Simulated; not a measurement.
# The band structure of ZrSeS

A single layer of ZrSeS with a hexagonal cell, 3.0 Å from its lowest to its highest nuclei, a = 3.707 Å in the plane. These bands were computed with PBE (a plane-wave cutoff of 420 eV and 6 × 6 × 1 k-points). Dots are the computed points. Zero is the top of the valence band.

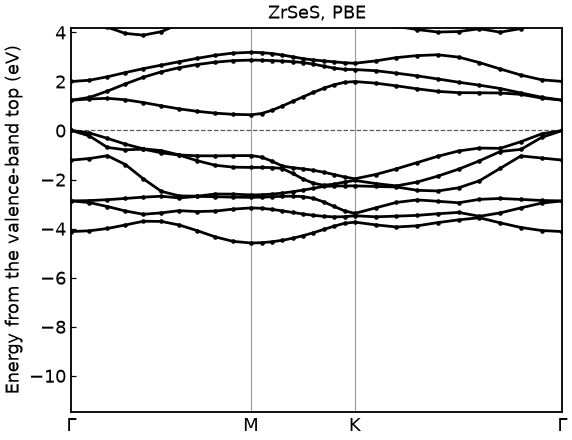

On the lines shown, the highest filled state is at Γ, the lowest empty one at M. The gap between them is 0.64 eV and indirect; the smallest vertical gap is 1.23 eV, at Γ. The uppermost set of filled bands, six in number, spans 4.6 eV on these lines. PBE as a rule gives too small a gap, so the measured one is probably larger. Spin–orbit coupling isn't included.

| point | highest filled (eV) | lowest empty (eV) | difference (eV) |
| --- | --- | --- | --- |
| Γ | 0.00 | 1.23 | 1.23 |
| M | −1.02 | 0.64 | 1.66 |
| K | −1.97 | 2.00 | 3.96 |

The run (SCF and bands, PBE, ZrSeS, 3 atoms, k-mesh 6×6×1, cutoff 420 eV) took 2 s on 8 threads of Arm Neoverse V2, shared host.
